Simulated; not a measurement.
# Dielectric response of SrO (110) films, part 3 of 6

How well do thin rocksalt SrO (110) films screen a perpendicular field?

Plane-wave DFT, PBEsol, built-in PAW.

So far. Step 8 (Relaxing in the field, 10 atoms, field -0.05 V/Å): The dipole is -0.0515 e·Å, and the gap on the mesh 1.690 eV. Step 9 (Response with the atoms relaxed, 10 atoms, units 5): The induced dipole is that of a conductor 9.90 Å thick.

**10. Relaxation, 12 atoms, units 6**

This step: plane-wave DFT, PBEsol, built-in PAW.

System of this step: SrO (110), 6 units. The cell holds 12 atoms: 6 Sr and 6 O. Its edges and angles: a = 3.649 Å, b = 5.160 Å, c = 27.122 Å, α = 90.0°, β = 90.0°, γ = 90.0°. It derives from SrO (rocksalt SrO). Vacuum lies along c.

The next thickness, treated alike, so that differences show the interior and the faces cancel.

input.yaml reads:

```yaml
crystal:
  lattice:
    - [3.64867099, 0.0, 0.0]
    - [0.0, 5.16, 0.0]
    - [0.0, 0.0, 27.1216774773]
  atoms:
    - { symbol: Sr, position: [0.5, 0.5, 0.3318378816] }
    - { symbol: O, position: [0.5, 0.0, 0.3318378816] }
    - { symbol: Sr, position: [0.0, 0.0, 0.399102729] }
    - { symbol: O, position: [0.0, 0.5, 0.399102729] }
    - { symbol: Sr, position: [0.5, 0.5, 0.4663675763] }
    - { symbol: O, position: [0.5, 0.0, 0.4663675763] }
    - { symbol: Sr, position: [0.0, 0.0, 0.5336324237] }
    - { symbol: O, position: [0.0, 0.5, 0.5336324237] }
    - { symbol: Sr, position: [0.5, 0.5, 0.600897271] }
    - { symbol: O, position: [0.5, 0.0, 0.600897271] }
    - { symbol: Sr, position: [0.0, 0.0, 0.6681621184] }
    - { symbol: O, position: [0.0, 0.5, 0.6681621184] }
kpoints:
  mp_grid: { grid: [8, 6, 1] }
hamiltonian:
  xc: pbesol
scf:
  occupations: { method: fixed }
  convergence: { dr2_threshold: 1.0e-09 }
efield:
  axis: 3
  dipole_correction: true
  ramp_position: 0.97
  ramp_width: 0.06
relax:
  f_tol: 0.003
  max_steps: 100
output:
  write_potential: true
  write_density: true
  volumetric_format: npy
```

Run with:

```console
dft run input.yaml --threads 4 --pin off --max-ram 16384MiB --backend cpu --events-out ev --progress --plain --runs-dir out
```

Numbers of over 12 decimals in the logs are rounded to 6 here.

What it wrote:

```text
[...]
Crystal: 12 atoms, lattice volume = 510.624 Å³
Basis set: ecut = 420 eV, 9979 PW (Γ), exchange–correlation on 50×72×384 points (8 copies of the dense FFT grid, shifted against one another)
Bands: 60, of which v1, the nominal top of the filled ones, is band 48 counted from 1 (47 counted from 0)
Symmetry: 4 space group operations
k-points: 20 of 48
[...]
- { symbol: Sr, position: [0.500000, 0.500000, 0.467638] }
    - { symbol: O, position: [0.500000, 0.0, 0.470950] }
    - { symbol: Sr, position: [0.0, 0.0, 0.532362] }
    - { symbol: O, position: [0.0, 0.500000, 0.529050] }
    - { symbol: Sr, position: [0.500000, 0.500000, 0.602152] }
    - { symbol: O, position: [0.500000, 0.0, 0.605867] }
    - { symbol: Sr, position: [0.0, 0.0, 0.662953] }
    - { symbol: O, position: [0.0, 0.500000, 0.658198] }
[key lines of the parts left out:]
SCF converged after 7 iterations
Free energy (F): -24333.818536 eV
Fermi energy:    1.336353 eV
Dipole field:    D = -0.000000 V/Å  (p = -0.000000 e·Å, saw-weighted, corrected)
Work function:   Φ+ = 3.2486 eV   Φ− = 3.2486 eV
```

It took 1.9 min on 4 threads of Arm Neoverse V1, shared host; peak memory 1.1 GiB; 7.4 min of CPU time.

The steps of the relaxation:

| step | energy less that of the first step (eV) | largest force component (eV/Å) |
| --- | --- | --- |
| 1 | 0.0000 | 1.0047 |
| 2 | -0.5009 | 0.4798 |
| 3 | -0.4931 | 0.5924 |
| 4 | -0.5945 | 0.0576 |
| 5 | -0.5952 | 0.0190 |
| 6 | -0.5952 | 0.0049 |
| 7 | -0.5952 | 0.0023 |

Relaxation step 3 was tried and not accepted.

The run keeps the 4 symmetry operations that it works with, so distortions that break them were not tested.

The atoms that moved most (Å):

| atom | dx | dy | dz | length |
| --- | --- | --- | --- | --- |
| O12 | 0.000 | 0.000 | -0.270 | 0.270 |
| O2 | 0.000 | 0.000 | 0.270 | 0.270 |
| Sr11 | 0.000 | 0.000 | -0.141 | 0.141 |
| Sr1 | 0.000 | 0.000 | 0.141 | 0.141 |
| O10 | 0.000 | 0.000 | 0.135 | 0.135 |
| O4 | 0.000 | 0.000 | -0.135 | 0.135 |
| O6 | 0.000 | 0.000 | 0.124 | 0.124 |
| O8 | 0.000 | 0.000 | -0.124 | 0.124 |

The relaxation took 7 steps and lowered the energy by 0.60 eV; the largest force on the free atoms ends at 0.0023 eV/Å.

The gap is 1.99 eV, with the valence edge 3.25 eV and the conduction edge 1.26 eV under the upper vacuum level.

**11. Single point on the relaxed film, 12 atoms, units 6**

The next thickness, treated alike, so that differences show the interior and the faces cancel.

input.yaml, the sections that differ from step 10:

```yaml
crystal:
  lattice:
    - [3.64867099, 0.0, 0.0]
    - [0.0, 5.16, 0.0]
    - [0.0, 0.0, 27.1216774773]
  atoms:
    - { symbol: Sr, position: [0.5, 0.5, 0.3370474579] }
    - { symbol: O, position: [0.5, 0.0, 0.3418017794] }
    - { symbol: Sr, position: [0.0, 0.0, 0.3978482661] }
    - { symbol: O, position: [0.0, 0.5, 0.3941326686] }
    - { symbol: Sr, position: [0.5, 0.5, 0.4676382865] }
    - { symbol: O, position: [0.5, 0.0, 0.4709504511] }
    - { symbol: Sr, position: [0.0, 0.0, 0.5323617134] }
    - { symbol: O, position: [0.0, 0.5, 0.5290495489] }
    - { symbol: Sr, position: [0.5, 0.5, 0.6021517339] }
    - { symbol: O, position: [0.5, 0.0, 0.6058673322] }
    - { symbol: Sr, position: [0.0, 0.0, 0.6629525418] }
    - { symbol: O, position: [0.0, 0.5, 0.6581982202] }
output:
  eigenvalues: true
  write_potential: true
  write_density: true
  volumetric_format: npy
  elf: true
# kpoints, hamiltonian, scf, efield: as in step 10
# relax: removed
```

What it wrote:

```text
[...]
Crystal: 12 atoms, lattice volume = 510.624 Å³
Basis set: ecut = 420 eV, 9979 PW (Γ)
Bands: 60, of which v1, the nominal top of the filled ones, is band 48 counted from 1 (47 counted from 0)
Symmetry: 4 space group operations
k-points: 20 of 48
[...]
k-point 0: bands = [... 44 lower, 1.1674, 1.1712, 1.3073, 1.3362, 3.3244, 3.3998, 4.5669, 4.7733, ... 8 higher]
  k-point 1: bands = [... 44 lower, 0.8973, 0.9030, 1.2811, 1.3053, 3.4891, 3.5457, 4.7429, 4.8580, ... 8 higher]
  k-point 2: bands = [... 44 lower, 0.7648, 0.8108, 1.2318, 1.2449, 3.8519, 3.8890, 5.0986, 5.1831, ... 8 higher]
  k-point 19: bands = [... 44 lower, 0.8788, 0.8788, 1.1720, 1.1720, 5.4105, 5.4106, 6.5759, 6.5759, ... 8 higher]
[key lines of the parts left out:]
SCF converged after 10 iterations
Free energy (F): -24333.818836 eV
Fermi energy:    1.336202 eV
Dipole field:    D = 0.000000 V/Å  (p = 0.000001 e·Å, saw-weighted, corrected)
Work function:   Φ+ = 3.2489 eV   Φ− = 3.2489 eV
```

Elapsed: 27 s, on 4 threads; peak memory 1.3 GiB.

The gap is 1.99 eV, with the valence edge 3.25 eV and the conduction edge 1.26 eV under the upper vacuum level.

**12. Atoms held, 12 atoms, units 6, field 0.05 V/Å**

input.yaml, as its differences from that of step 11:

```diff
@@ -24,3 +24,3 @@
   occupations: { method: fixed }
-  convergence: { dr2_threshold: 1.0e-09 }
+  convergence: { dr2_threshold: 1.0e-10 }
 efield:
@@ -30,4 +30,4 @@
   ramp_width: 0.06
+  amplitude: 0.05
 output:
-  eigenvalues: true
   write_potential: true
@@ -35,2 +35 @@
   volumetric_format: npy
-  elf: true
```

What it wrote:

```text
[...]
Crystal: 12 atoms, lattice volume = 510.624 Å³
Basis set: ecut = 420 eV, 9979 PW (Γ)
Bands: 60, of which v1, the nominal top of the filled ones, is band 48 counted from 1 (47 counted from 0)
Symmetry: 4 space group operations
k-points: 20 of 48
[...]
k-point 0: bands = [... 44 lower, 1.1169, 1.2212, 1.2707, 1.3725, 3.2433, 3.4761, 4.4787, 4.7717, ... 8 higher]
  k-point 1: bands = [... 44 lower, 0.8687, 0.9459, 1.2428, 1.3433, 3.3995, 3.6308, 4.6493, 4.8567, ... 8 higher]
  k-point 2: bands = [... 44 lower, 0.7390, 0.8373, 1.1891, 1.2873, 3.7570, 3.9802, 5.0604, 5.1200, ... 8 higher]
  k-point 19: bands = [... 44 lower, 0.8315, 0.9261, 1.1164, 1.2270, 5.3311, 5.4891, 6.5192, 6.5203, ... 8 higher]
[key lines of the parts left out:]
SCF converged after 15 iterations
Free energy (F): -24333.820029 eV
Fermi energy:    1.383997 eV
Dipole field:    D = 0.016904 V/Å  (p = 0.047702 e·Å, saw-weighted, corrected)
```

Wall time 31 s (4 threads); peak memory 1.2 GiB.

The dipole is 0.0477 e·Å, and the gap on the mesh 1.859 eV.

**13. Single point, 12 atoms, units 6, field -0.05 V/Å**

input.yaml, as its differences from that of step 12:

```diff
@@ -30,3 +30,3 @@
   ramp_width: 0.06
-  amplitude: 0.05
+  amplitude: -0.05
 output:
```

What it wrote:

```text
[...]
Crystal: 12 atoms, lattice volume = 510.624 Å³
Basis set: ecut = 420 eV, 9979 PW (Γ)
Bands: 60, of which v1, the nominal top of the filled ones, is band 48 counted from 1 (47 counted from 0)
Symmetry: 4 space group operations
k-points: 20 of 48
[...]
k-point 0: bands = [... 44 lower, 1.1169, 1.2212, 1.2707, 1.3725, 3.2432, 3.4762, 4.4789, 4.7717, ... 8 higher]
  k-point 1: bands = [... 44 lower, 0.8687, 0.9459, 1.2428, 1.3433, 3.3995, 3.6309, 4.6495, 4.8568, ... 8 higher]
  k-point 2: bands = [... 44 lower, 0.7390, 0.8373, 1.1891, 1.2873, 3.7570, 3.9803, 5.0604, 5.1201, ... 8 higher]
  k-point 19: bands = [... 44 lower, 0.8315, 0.9261, 1.1164, 1.2270, 5.3312, 5.4890, 6.5192, 6.5203, ... 8 higher]
[key lines of the parts left out:]
SCF converged after 15 iterations
Free energy (F): -24333.820029 eV
Fermi energy:    1.383991 eV
Dipole field:    D = -0.016906 V/Å  (p = -0.047707 e·Å, saw-weighted, corrected)
```

Elapsed: 32 s, on 4 threads; peak memory 1.2 GiB.

The dipole is -0.0477 e·Å, and the gap on the mesh 1.859 eV.

**14. Response with the atoms held, 12 atoms, units 6**

This step: plane-wave DFT, PBEsol, built-in PAW; response to a field along the normal, atoms held.

Local field over the applied field, running mean. From the potentials at -0.05 and 0.05 V/Å; running mean over 1.824 Å, taken twice. The local field over applied field by z:

| z (Å) | local field over applied field |
| --- | --- |
| 5 | 0.989 |
| 6 | 0.949 |
| 7 | 0.806 |
| 8 | 0.518 |
| 9 | 0.244 |
| 10 | 0.175 |
| 11 | 0.253 |
| 12 | 0.290 |
| 13 | 0.243 |
| 14 | 0.237 |
| 15 | 0.286 |
| 16 | 0.262 |
| 17 | 0.180 |
| 18 | 0.224 |
| 19 | 0.478 |
| 20 | 0.778 |
| 21 | 0.939 |
| 22 | 0.986 |

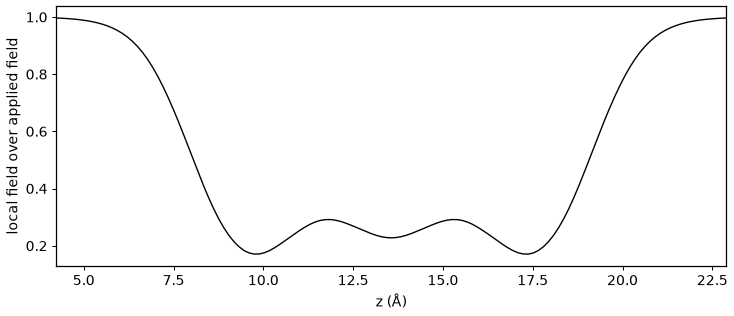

Local field over applied field, plotted against z.

The induced dipole is that of a conductor 9.17 Å thick.

**15. Relaxation, 16 atoms, units 8**

This step: plane-wave DFT, PBEsol, built-in PAW.

System of this step: SrO (110), 8 units. The cell holds 16 atoms: 8 Sr and 8 O. Its edges and angles: a = 3.649 Å, b = 5.160 Å, c = 30.770 Å, α = 90.0°, β = 90.0°, γ = 90.0°. It derives from SrO (rocksalt SrO). Vacuum lies along c.

The next thickness, treated alike, so that differences show the interior and the faces cancel.

input.yaml reads:

```yaml
crystal:
  lattice:
    - [3.64867099, 0.0, 0.0]
    - [0.0, 5.16, 0.0]
    - [0.0, 0.0, 30.7703484682]
  atoms:
    - { symbol: Sr, position: [0.5, 0.5, 0.2924893753] }
    - { symbol: O, position: [0.5, 0.0, 0.2924893753] }
    - { symbol: Sr, position: [0.0, 0.0, 0.3517781252] }
    - { symbol: O, position: [0.0, 0.5, 0.3517781252] }
    - { symbol: Sr, position: [0.5, 0.5, 0.4110668751] }
    - { symbol: O, position: [0.5, 0.0, 0.4110668751] }
    - { symbol: Sr, position: [0.0, 0.0, 0.470355625] }
    - { symbol: O, position: [0.0, 0.5, 0.470355625] }
    - { symbol: Sr, position: [0.5, 0.5, 0.529644375] }
    - { symbol: O, position: [0.5, 0.0, 0.529644375] }
    - { symbol: Sr, position: [0.0, 0.0, 0.5889331249] }
    - { symbol: O, position: [0.0, 0.5, 0.5889331249] }
    - { symbol: Sr, position: [0.5, 0.5, 0.6482218748] }
    - { symbol: O, position: [0.5, 0.0, 0.6482218748] }
    - { symbol: Sr, position: [0.0, 0.0, 0.7075106247] }
    - { symbol: O, position: [0.0, 0.5, 0.7075106247] }
kpoints:
  mp_grid: { grid: [8, 6, 1] }
hamiltonian:
  xc: pbesol
scf:
  occupations: { method: fixed }
  convergence: { dr2_threshold: 1.0e-09 }
efield:
  axis: 3
  dipole_correction: true
  ramp_position: 0.97
  ramp_width: 0.06
relax:
  f_tol: 0.003
  max_steps: 100
output:
  write_potential: true
  write_density: true
  volumetric_format: npy
```

What it wrote:

```text
[...]
Crystal: 16 atoms, lattice volume = 579.318 Å³
Basis set: ecut = 420 eV, 11323 PW (Γ), exchange–correlation on 50×72×432 points (8 copies of the dense FFT grid, shifted against one another)
Bands: 80, of which v1, the nominal top of the filled ones, is band 64 counted from 1 (63 counted from 0)
Symmetry: 4 space group operations
k-points: 20 of 48
[...]
- { symbol: Sr, position: [0.5, 0.500000, 0.529589] }
    - { symbol: O, position: [0.5, 0.0, 0.531491] }
    - { symbol: Sr, position: [0.0, 0.0, 0.587301] }
    - { symbol: O, position: [0.0, 0.500000, 0.585089] }
    - { symbol: Sr, position: [0.5, 0.500000, 0.648581] }
    - { symbol: O, position: [0.5, 0.0, 0.651395] }
    - { symbol: Sr, position: [0.0, 0.0, 0.702119] }
    - { symbol: O, position: [0.0, 0.500000, 0.698257] }
[key lines of the parts left out:]
SCF converged after 8 iterations
Free energy (F): -32446.007240 eV
Fermi energy:    2.167611 eV
Dipole field:    D = 0.000000 V/Å  (p = 0.000001 e·Å, saw-weighted, corrected)
Work function:   Φ+ = 3.2446 eV   Φ− = 3.2446 eV
```

The job ended after 2.9 min (4 threads; peak memory 1.4 GiB).

Step by step:

| step | energy less that of the first step (eV) | largest force component (eV/Å) |
| --- | --- | --- |
| 1 | 0.0000 | 0.9997 |
| 2 | -0.4806 | 0.3635 |
| 3 | -0.4741 | 0.5131 |
| 4 | -0.5617 | 0.0729 |
| 5 | -0.5642 | 0.0124 |
| 6 | -0.5643 | 0.0018 |

Relaxation step 3 was tried and not accepted.

Forces are held to the 4 operations that the run works with; a distortion that breaks them can't arise in this run.

The atoms that moved most (Å):

| atom | dx | dy | dz | length |
| --- | --- | --- | --- | --- |
| O16 | 0.000 | 0.000 | -0.285 | 0.285 |
| O2 | 0.000 | 0.000 | 0.285 | 0.285 |
| Sr15 | 0.000 | 0.000 | -0.166 | 0.166 |
| Sr1 | 0.000 | 0.000 | 0.166 | 0.166 |
| O12 | 0.000 | 0.000 | -0.118 | 0.118 |
| O6 | 0.000 | 0.000 | 0.118 | 0.118 |
| O4 | 0.000 | 0.000 | -0.098 | 0.098 |
| O14 | 0.000 | 0.000 | 0.098 | 0.098 |

The relaxation took 6 steps and lowered the energy by 0.56 eV; the largest force on the free atoms ends at 0.0018 eV/Å.

The gap is 1.99 eV, with the valence edge 3.24 eV and the conduction edge 1.25 eV under the upper vacuum level.

**16. The relaxed film, single point, 16 atoms, units 8**

The next thickness, treated alike, so that differences show the interior and the faces cancel.

input.yaml reads:

```yaml
crystal:
  lattice:
    - [3.64867099, 0.0, 0.0]
    - [0.0, 5.16, 0.0]
    - [0.0, 0.0, 30.7703484682]
  atoms:
    - { symbol: Sr, position: [0.5, 0.5, 0.2978809502] }
    - { symbol: O, position: [0.5, 0.0, 0.3017431978] }
    - { symbol: Sr, position: [0.0, 0.0, 0.3514185134] }
    - { symbol: O, position: [0.0, 0.5, 0.3486049819] }
    - { symbol: Sr, position: [0.5, 0.5, 0.4126991172] }
    - { symbol: O, position: [0.5, 0.0, 0.4149106832] }
    - { symbol: Sr, position: [0.0, 0.0, 0.470411317] }
    - { symbol: O, position: [0.0, 0.5, 0.4685091534] }
    - { symbol: Sr, position: [0.5, 0.5, 0.5295886846] }
    - { symbol: O, position: [0.5, 0.0, 0.5314908467] }
    - { symbol: Sr, position: [0.0, 0.0, 0.587300884] }
    - { symbol: O, position: [0.0, 0.5, 0.5850893167] }
    - { symbol: Sr, position: [0.5, 0.5, 0.6485814876] }
    - { symbol: O, position: [0.5, 0.0, 0.651395017] }
    - { symbol: Sr, position: [0.0, 0.0, 0.7021190482] }
    - { symbol: O, position: [0.0, 0.5, 0.6982568011] }
kpoints:
  mp_grid: { grid: [8, 6, 1] }
hamiltonian:
  xc: pbesol
scf:
  occupations: { method: fixed }
  convergence: { dr2_threshold: 1.0e-09 }
efield:
  axis: 3
  dipole_correction: true
  ramp_position: 0.97
  ramp_width: 0.06
output:
  eigenvalues: true
  write_potential: true
  write_density: true
  volumetric_format: npy
```

What it wrote:

```text
[...]
Crystal: 16 atoms, lattice volume = 579.318 Å³
Basis set: ecut = 420 eV, 11323 PW (Γ)
Bands: 80, of which v1, the nominal top of the filled ones, is band 64 counted from 1 (63 counted from 0)
Symmetry: 4 space group operations
k-points: 20 of 48
[...]
k-point 0: bands = [... 60 lower, 1.9729, 1.9732, 2.1551, 2.1674, 4.1594, 4.1884, 5.2579, 5.3760, ... 12 higher]
  k-point 1: bands = [... 60 lower, 1.7430, 1.7594, 2.1270, 2.1375, 4.3182, 4.3382, 5.3583, 5.5589, ... 12 higher]
  k-point 2: bands = [... 60 lower, 1.6629, 1.6855, 2.0738, 2.0794, 4.6696, 4.6817, 5.6448, 5.9637, ... 12 higher]
  k-point 19: bands = [... 60 lower, 1.6943, 1.6943, 1.9817, 1.9817, 6.1973, 6.1973, 7.3474, 7.3474, ... 12 higher]
[key lines of the parts left out:]
SCF converged after 10 iterations
Free energy (F): -32446.007551 eV
Fermi energy:    2.167441 eV
Dipole field:    D = 0.000001 V/Å  (p = 0.000004 e·Å, saw-weighted, corrected)
Work function:   Φ+ = 3.2449 eV   Φ− = 3.2450 eV
```

Elapsed: 43 s, on 4 threads; peak memory 1.7 GiB; 2.8 min of CPU time.

The gap is 1.99 eV, with the valence edge 3.24 eV and the conduction edge 1.25 eV under the upper vacuum level.

**17. Atoms held, 16 atoms, units 8, field 0.05 V/Å**

input.yaml, as its differences from that of step 16:

```diff
@@ -28,3 +28,3 @@
   occupations: { method: fixed }
-  convergence: { dr2_threshold: 1.0e-09 }
+  convergence: { dr2_threshold: 1.0e-10 }
 efield:
@@ -34,4 +34,4 @@
   ramp_width: 0.06
+  amplitude: 0.05
 output:
-  eigenvalues: true
   write_potential: true
```

What it wrote:

```text
[...]
Crystal: 16 atoms, lattice volume = 579.318 Å³
Basis set: ecut = 420 eV, 11323 PW (Γ)
Bands: 80, of which v1, the nominal top of the filled ones, is band 64 counted from 1 (63 counted from 0)
Symmetry: 4 space group operations
k-points: 20 of 48
[...]
k-point 0: bands = [... 60 lower, 1.8974, 2.0482, 2.0903, 2.2322, 4.0387, 4.3045, 5.2517, 5.2825, ... 12 higher]
  k-point 1: bands = [... 60 lower, 1.7036, 1.8158, 2.0614, 2.2030, 4.1916, 4.4605, 5.3541, 5.4550, ... 12 higher]
  k-point 2: bands = [... 60 lower, 1.6139, 1.7364, 2.0060, 2.1472, 4.5418, 4.8061, 5.6385, 5.8735, ... 12 higher]
  k-point 19: bands = [... 60 lower, 1.6249, 1.7639, 1.9030, 2.0599, 6.0951, 6.2987, 7.2710, 7.2911, ... 12 higher]
[key lines of the parts left out:]
SCF converged after 16 iterations
Free energy (F): -32446.009094 eV
Fermi energy:    2.232155 eV
Dipole field:    D = 0.019274 V/Å  (p = 0.061707 e·Å, saw-weighted, corrected)
```

Run time: 57 s. Hardware: 4 threads; peak memory 1.7 GiB.

The dipole is 0.0617 e·Å, and the gap on the mesh 1.807 eV.

**18. Single point, 16 atoms, units 8, field -0.05 V/Å**

input.yaml, as its differences from that of step 17:

```diff
@@ -34,3 +34,3 @@
   ramp_width: 0.06
-  amplitude: 0.05
+  amplitude: -0.05
 output:
```

What it wrote:

```text
[...]
Crystal: 16 atoms, lattice volume = 579.318 Å³
Basis set: ecut = 420 eV, 11323 PW (Γ)
Bands: 80, of which v1, the nominal top of the filled ones, is band 64 counted from 1 (63 counted from 0)
Symmetry: 4 space group operations
k-points: 20 of 48
[...]
k-point 0: bands = [... 60 lower, 1.8974, 2.0482, 2.0903, 2.2322, 4.0386, 4.3044, 5.2517, 5.2819, ... 12 higher]
  k-point 1: bands = [... 60 lower, 1.7036, 1.8158, 2.0614, 2.2030, 4.1915, 4.4604, 5.3541, 5.4543, ... 12 higher]
  k-point 2: bands = [... 60 lower, 1.6139, 1.7364, 2.0060, 2.1472, 4.5418, 4.8059, 5.6385, 5.8728, ... 12 higher]
  k-point 19: bands = [... 60 lower, 1.6249, 1.7639, 1.9029, 2.0599, 6.0952, 6.2987, 7.2710, 7.2912, ... 12 higher]
[key lines of the parts left out:]
SCF converged after 16 iterations
Free energy (F): -32446.009093 eV
Fermi energy:    2.232158 eV
Dipole field:    D = -0.019271 V/Å  (p = -0.061697 e·Å, saw-weighted, corrected)
```

Run time: 60 s. Hardware: 4 threads; peak memory 1.7 GiB.

The dipole is -0.0617 e·Å, and the gap on the mesh 1.806 eV.

**19. Response with the atoms held, 16 atoms, units 8**

This step: plane-wave DFT, PBEsol, built-in PAW; response to a field along the normal, atoms held.

Local field over the applied field, running mean. From the potentials at -0.05 and 0.05 V/Å; running mean over 1.824 Å, taken twice. Local field over applied field against z:

| z (Å) | local field over applied field |
| --- | --- |
| 5 | 0.989 |
| 6 | 0.949 |
| 7 | 0.809 |
| 8 | 0.522 |
| 9 | 0.248 |
| 10 | 0.175 |
| 11 | 0.247 |
| 12 | 0.285 |
| 13 | 0.251 |
| 14 | 0.243 |
| 15 | 0.270 |
| 16 | 0.264 |
| 17 | 0.239 |
| 18 | 0.260 |
| 19 | 0.286 |
| 20 | 0.228 |
| 21 | 0.173 |
| 22 | 0.296 |
| 23 | 0.596 |
| 24 | 0.855 |
| 25 | 0.964 |
| 26 | 0.992 |

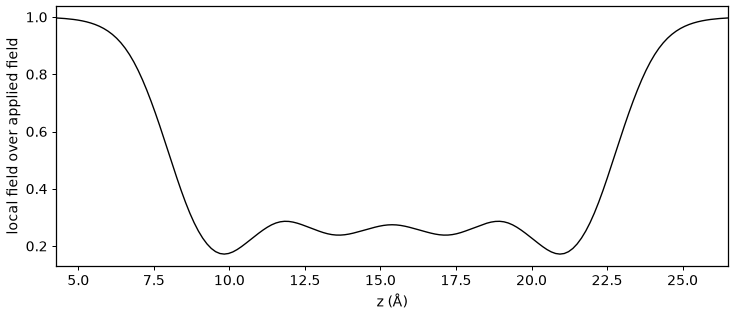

Local field over applied field against z.

The induced dipole is that of a conductor 11.86 Å thick.

(Continued in part 4 of 6.)

[Logs are printed without paths, hosts, clocks, repeated set-up lines and the standing remarks that a program may print on its own settings, such as how far it seeks lower states.]

[Hosts, paths, dates, database ids (printed as entryN), source tags and the programs' standing remarks are cut or masked in the printed files.]

[Maps of the electrostatic potential energy from the program leave out the sawtooth potential of an applied field or a dipole correction, so their vacuum need not be flat; planar profiles and work functions include it.]
